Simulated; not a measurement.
# Phonon calculation, with input and output: Al3Ga2P5

System: Al3Ga2P5 (I-4m2, 10 atoms in the cell).
Method: DFT PBE, scalar-relativistic, plane waves, PAW.

The structure was made by a generator, so it may or may not be a known phase. The run did not end well. Figures and captions count atoms from 1; the log counts them from 0 in places.

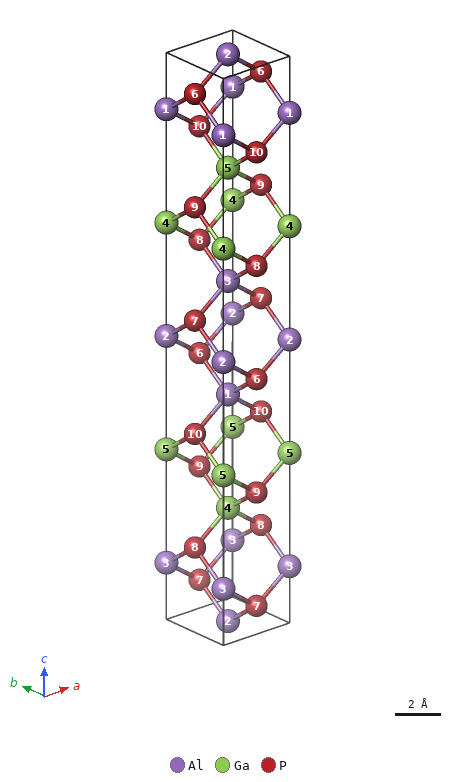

Fig. 1: The input geometry (ball-and-stick view of the cell 2 times as large as that of the calculation, set on its symmetry axes, seen at an oblique angle; atoms are numbered from 1 in the order of the input). An atom can appear more than once, as a periodic image. Near neighbours in the periodic cell (some may lie outside the picture): Al has 4 P at 2.38 to 2.39 Å; Ga has 4 P at 2.38 to 2.39 Å; P has 4 Al at 2.38 to 2.39 Å; P has 2 Al at 2.38 Å and 2 Ga at 2.39 Å; P has 4 Ga at 2.38 Å.

## Input
```yaml
crystal:
  lattice:
    - [-1.9475514471, 1.9475514471, 13.7627301759]
    - [1.9475514471, -1.9475514471, 13.7627301759]
    - [1.9475514471, 1.9475514471, -13.7627301759]
  atoms:
    - { symbol: Al, position: [0.8999853639, 0.8999853639, 0.0] }
    - { symbol: Al, position: [0.5, 0.5, 0.0] }
    - { symbol: Al, position: [0.1000146361, 0.1000146361, 0.0] }
    - { symbol: Ga, position: [0.7000161687, 0.7000161687, 0.0] }
    - { symbol: Ga, position: [0.2999838313, 0.2999838313, 0.0] }
    - { symbol: P, position: [0.4499793485, 0.9499793485, 0.5] }
    - { symbol: P, position: [0.0500206515, 0.5500206515, 0.5] }
    - { symbol: P, position: [0.6498080058, 0.1498080058, 0.5] }
    - { symbol: P, position: [0.25, 0.75, 0.5] }
    - { symbol: P, position: [0.8501919942, 0.3501919942, 0.5] }
basis:
  ecutwfc: 420
kpoints:
  mp_grid: { grid: [10, 10, 10] }
hamiltonian:
  xc: pbe
scf:
  occupations: { method: fixed }
output:
  eigenvalues: true
phonons:
  method: dfpt
  dielectric: true
  rigid_motions: translations
  eigenvectors: true
```

Launch command:
```bash
dft run input.yaml --threads 4 --pin off --max-ram 8192MiB --backend cpu --events-out ev --progress --plain --runs-dir out
```

## The program's output
```
Engine: dft, x86_64-unknown-linux-gnu
Pseudopotentials: kind: paw
Pseudopotential: Al, paw, valence charge 3, recommended cutoff 420 eV (normal), Al.paw
Pseudopotential: Ga, paw, valence charge 13, recommended cutoff 420 eV (normal), Ga.paw
Pseudopotential: P, paw, valence charge 5, recommended cutoff 420 eV (normal), P.paw
Functional definition: PBE
  parameter kappa = 0.804
  parameter beta = 0.06672455060314922
  exchange = pbe_x(kappa = kappa, mu = beta*pi^2/3)
  correlation = pbe_c(beta = beta)
Crystal: 10 atoms, lattice volume = 208.806 Å³
Basis set: ecut = 420 eV, 4137 PW (Γ), exchange–correlation on 192×192×192 points (8 copies of the dense FFT grid, shifted against one another)
Bands: 40, of which v1, the nominal top of the filled ones, is band 30 counted from 1 (29 counted from 0)
Symmetry: 8 space group operations
k-points: 504 of 1000 (irreducible under 1 space group operation, time reversal used)
Non-local potential: Al, projectors of the file, l = 0: 2, l = 1: 2, l = 2: 1
Non-local potential: Ga, projectors of the file, l = 0: 2, l = 1: 2, l = 2: 3, l = 3: 1
Non-local potential: P, projectors of the file, l = 0: 2, l = 1: 2, l = 2: 2
PAW form: soft (Blöchl's): semilocal exchange-correlation on the pseudo side does not see the compensation charge
PAW one-centre angular grid: Al, 110 points (default); XC on 64 Gauss nodes
PAW one-centre angular grid: Ga, 590 points (default); XC on 64 Gauss nodes
PAW one-centre angular grid: P, 110 points (default); XC on 64 Gauss nodes
Initial density: superposition of atomic densities (neutral atoms: chi_scale 0, normalization atom), corrected by the library's trained network
Initial wavefunctions: pseudopotential atomic-orbital guess
Functional: x = pbe(κ = 0.804, μ = 0.2195149727645171), c = pbe(β = 0.06672455060314922)
SCF iter   1: F=—  HF=-12962.440583 eV  |F-HF|=—  |Δ(HF+E_count)|=         —  Δρ=1.43e-3  dr2=7.77e-3  ethr=1.77e-3  ⟨swp⟩=6.3  Hψ=82468  notcnv=0  defer=3892
preconditioner: auto → Resta (q_TF=auto, 2.216 Å⁻¹)  ε∞=3.9  [insulator: Δε(μ)=1.591 eV  Ē_g=11.696 eV  n_scr=32 (ndim 8)  ℏωp=19.9 eV  f_vac=0.000  ε∞_Penn≈3.9]
SCF iter   2: F=—  HF=-12962.438772 eV  |F-HF|=—  |Δ(HF+E_count)|=   1.81e-3  Δρ=6.77e-4  dr2=1.52e-3  ethr=1.30e-5  ⟨swp⟩=3.5  Hψ=40324  notcnv=0  defer=4032
SCF iter   3: F=—  HF=-12962.438971 eV  |F-HF|=—  |Δ(HF+E_count)|=   1.99e-4  Δρ=2.37e-4  dr2=1.97e-4  ethr=2.53e-6  ⟨swp⟩=2.3  Hψ=31519  notcnv=0  defer=4032
SCF iter   4: F=—  HF=-12962.439006 eV  |F-HF|=—  |Δ(HF+E_count)|=   3.50e-5  Δρ=1.07e-4  dr2=3.74e-5  ethr=3.28e-7  ⟨swp⟩=2.0  Hψ=32913  notcnv=0  defer=4031
SCF iter   5: F=—  HF=-12962.439035 eV  |F-HF|=—  |Δ(HF+E_count)|=   2.93e-5  Δρ=3.44e-5  dr2=2.33e-6  ethr=6.23e-8  ⟨swp⟩=2.0  Hψ=33046  notcnv=0  defer=4031
SCF iter   6: F=—  HF=-12962.439106 eV  |F-HF|=—  |Δ(HF+E_count)|=   7.07e-5  Δρ=1.28e-5  dr2=3.28e-7  ethr=3.88e-9  ⟨swp⟩=2.0  Hψ=33588  notcnv=0  defer=4031
SCF iter   7: F=—  HF=-12962.439106 eV  |F-HF|=—  |Δ(HF+E_count)|=   4.47e-7  Δρ=2.68e-6  dr2=2.53e-8  ethr=5.47e-10  ⟨swp⟩=2.0  Hψ=33061  notcnv=0  defer=4031
SCF iter   8: F=—  HF=-12962.439106 eV  |F-HF|=—  |Δ(HF+E_count)|=   3.51e-8  Δρ=5.93e-7  dr2=8.92e-10  ethr=4.21e-11  ⟨swp⟩=2.1  Hψ=28381  notcnv=0  defer=4031
SCF iter   9: F=-12962.439106 eV  HF=-12962.439106 eV  |F-HF|=9.28e-11  |Δ(HF+E_count)|=   1.34e-9  Δρ=2.01e-7  dr2=8.03e-11  ethr=1.00e-12  ⟨swp⟩=19.5  Hψ=168123  notcnv=0
SCF 1 converged in 9 iterations: F = -12962.439106 eV  dr2 = 8.03e-11
  greatest PAW one-centre occupation: 0.994 electrons in one spin orbital (limit 2), on the Ga atom at site 4 (counted from 0), in its partial waves of l = 2
```

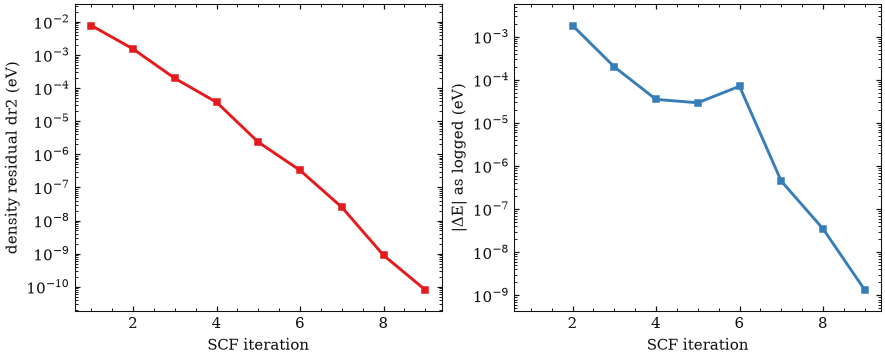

Fig. 2: Convergence of the self-consistent field: density residual dr2 and size of the energy change against the SCF iteration. The run ended after 9 iterations.

```
NSCF: frozen V_eff on 4 k-points
DFPT response loops at Γ: preconditioner auto → Resta (q_TF=auto, 2.216 Å⁻¹)  ε∞=6.1 (no band partly filled); β = 1.00, the filter's whole step (`scf.mixing.beta` (0.50) is not read by the response loops at its default; to damp them type it under 1.00, their step now; it binds the ground state too); Broyden in place of MSR1
the run's response loops start from zero, take more passes and end by a threshold: the memory limit or budget leaves too little room for the subspace of the ground state's own states beside the solves, or none could be made (phonons.method)
WARN: field response: the 10×10×10 k-mesh looks too coarse for the field response at k = (0.0000, 0.0000, 0.0000), direct gap 1.635 eV: take ε∞, Z* and everything formed from them as unconverged in the mesh. The response there varies over an interband length of 3.10 Å as this mesh's differences read it, which a coarse mesh reads short; the mesh's real-space period, 39.0 Å, is under 14 times that, 43.4 Å: for the points inside a basis there was no room: the run's memory limit does not hold the making of the basis; else type a denser kpoints.mp_grid, and compare
```

## What the run reported

```tsv
quantity	value
outcome	stopped at the time limit
space group (tolerance 0.01 Å)	I-4m2 (119)
hardware	4 threads of Intel Xeon @ 2.90GHz (Ice Lake), 192 GiB of memory available, shared host
wall time	35 min (CPU time 2.3 h)
peak memory	8 GiB
```

## What went wrong

The run was cut off by its time limit, so the output is incomplete. Notes on the run: the k-point mesh is coarse for the field response.
